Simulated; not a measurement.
C$_{3}$H$_{9}$NOSn (SMILES CC(C)[O][Sn][NH2])

The calculation's input:

```
crystal:
  periodic: [false, false, false]
  atoms:
    - {symbol: C, position_ang: [-0.892785, -1.659653, -0.164644]}
    - {symbol: C, position_ang: [0.332662, -0.770095, -0.060732]}
    - {symbol: C, position_ang: [1.090504, -0.699726, -1.373916]}
    - {symbol: O, position_ang: [-0.065431, 0.526764, 0.315245]}
    - {symbol: Sn, position_ang: [0.523450, 1.406699, 1.996344]}
    - {symbol: N, position_ang: [-0.541661, 3.040425, 1.536053]}
    - {symbol: H, position_ang: [-1.585830, -1.250677, -0.904410]}
    - {symbol: H, position_ang: [-1.412603, -1.710519, 0.794722]}
    - {symbol: H, position_ang: [-0.621043, -2.675057, -0.465208]}
    - {symbol: H, position_ang: [1.006831, -1.207011, 0.698186]}
    - {symbol: H, position_ang: [1.976836, -0.069493, -1.272162]}
    - {symbol: H, position_ang: [1.407976, -1.693104, -1.701985]}
    - {symbol: H, position_ang: [0.452124, -0.264590, -2.147188]}
    - {symbol: H, position_ang: [-0.609416, 3.876810, 2.092543]}
    - {symbol: H, position_ang: [-1.083414, 3.098526, 0.686451]}
basis:
  gaussian: {orbitals: def2-TZVPP}
hamiltonian: {xc: pbe0, dispersion: d4}
output: {orbitals: {seedname: orbitals}}
```

Launched as:

```sh
dft run in.yaml --threads 4 --pin off --events-out ev --progress --plain --max-ram 11315MiB
```

Geometry: PBE0-D4/def2-TZVP; core potentials replace the inner electrons of Sn.

These are results of RKS PBE0-D4/def2-TZVPP, not measurements.

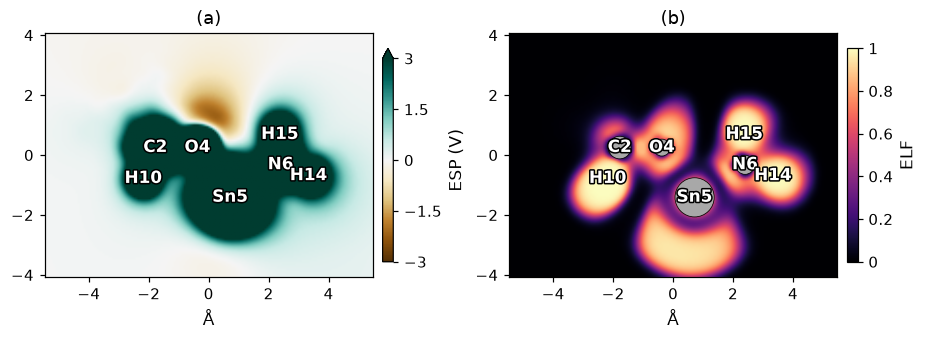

Figure 1. (a) molecular electrostatic potential; (b) ELF on the plane of atoms H14, N6 and H15. Grey discs cover the atomic cores in the ELF map.

Question: Interpret the plot.

Answer:
- The section cuts through C, O, Sn, N and H sites.
- C–O (1.41 Å): the ELF peaks at about 0.85 between the atoms (a polar covalent bond).
- Sn–O (1.99 Å): the ELF peaks at about 0.85 in the valence shell of O, 0.6 Å from its nucleus, and drops to about 0.15 between the two atoms.
- Sn–N (2.00 Å): the ELF peaks at about 0.85 in the valence shell of N, 0.6 Å from its nucleus, and drops to about 0.15 between the two atoms.
- N–H (1.01 Å): the ELF climbs to about 1 towards the hydrogen, as it does in any bond to H (a covalent bond by its length).
- C–H (1.11 Å): the ELF climbs to about 1 towards the hydrogen (a covalent bond by its length).
- The ELF also peaks beside O4, away from the bonds: lone-pair regions.
- In this plane, outside the dense part of the molecule, the potential is most negative (−2.2 V) near O4.

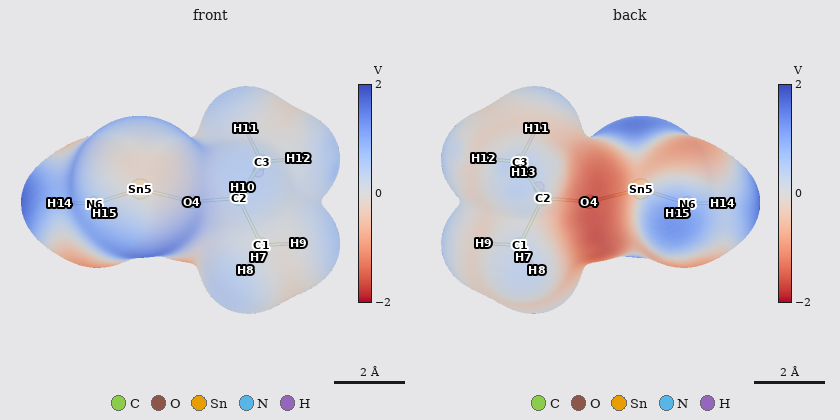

Figure 2. The molecular electrostatic potential painted on the density surface at 0.002 e/bohr³, seen from the front and from behind; the colour scale runs from red (negative) to blue (positive).

Question: Describe the electrostatic potential map.

Answer: The most negative region (about −1.6 V) lies over O4, the most positive (about +1.5 V) over Sn5 and H14. O4 is a likely acceptor of a hydrogen bond.

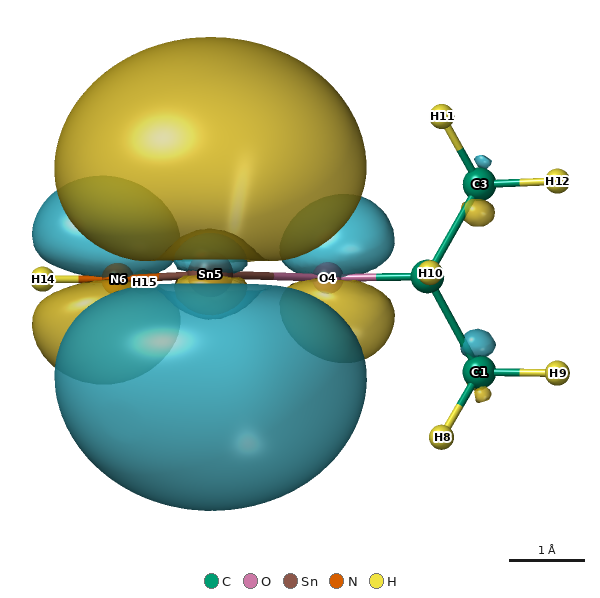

Figure 3. One frontier orbital at ±0.05 Å⁻³ᐟ² (yellow and cyan are the two phases), seen across its widest extent.

Question: Which orbital is it: HOMO or LUMO?

Answer: The LUMO, at −1.53 eV. Its weight (Hirshfeld) is mainly on Sn5 (about 80 %) and N6 (about 10 %).

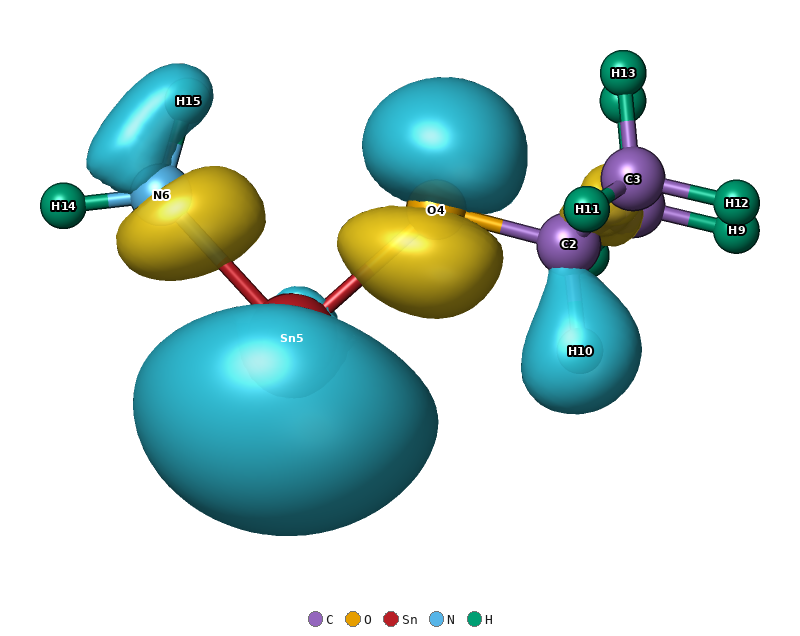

Figure 4. The HOMO at ±0.1 Å⁻³ᐟ² (yellow and cyan are the two phases), seen from one side.

Question: Where does this orbital lie, and at what energy?

Answer: By Hirshfeld shares it lies mainly on Sn5 (about 50 %), O4 (about 30 %) and N6 (about 5 %). Its energy is −6.90 eV.

Timing: the PBE0-D4/def2-TZVPP single point behind this (15 atoms in its input) took 6.5 s of wall time on 4 threads of Arm Neoverse V2. The host was shared, so the time is rough. The program was a development build.
